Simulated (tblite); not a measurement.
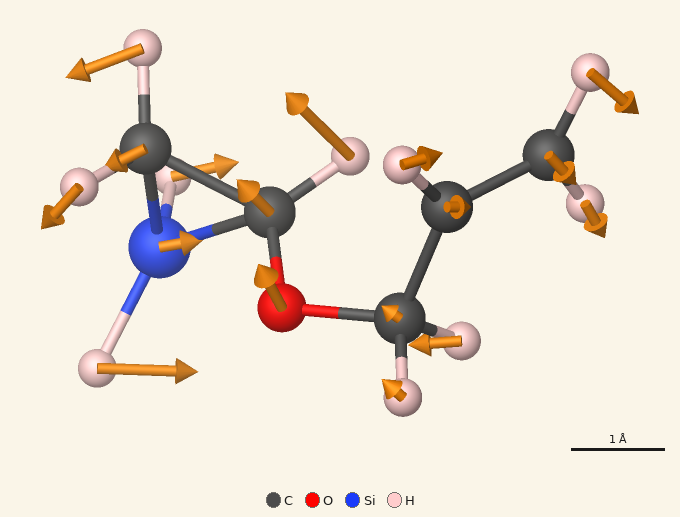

A relaxation of C5H10OSi. The starting structure is drawn; orange arrows show the displacements, at their true length. The two geometries are superimposed by the best rigid fit.

A ball-and-stick model, seen at a tilt.

Method: GFN2-xTB geometry optimisation, gas phase (tblite). 

Q: Atoms of which element are displaced furthest, and by how much?

A: Hydrogen: up to 1.29 Å, against 0.74 Å for oxygen.

Q: Describe the change and its energy.

A: Over 123 geometry steps the energy falls by 12.4 kcal/mol. The largest move after the best rigid fit is that of an H atom, 1.29 Å. Largest moves by element: H 1.29 Å, O 0.74 Å, C 0.65 Å, Si 0.49 Å. Some distances before and after: C–O 1.371 → 1.410 Å, C–H 1.112 → 1.081 Å, C–C 1.349 → 1.319 Å, H–Si 1.476 → 1.449 Å. Bond angles that change, for instance: C–C–H 123.6° → 114.4°, C–C–C 116.0° → 124.4°, O–C–H 120.1° → 112.7°. Among other motions, torsion angles change about C–O by about 60°. The run took 1.3 s on 1 thread of Arm Neoverse N1, with other jobs on the host.
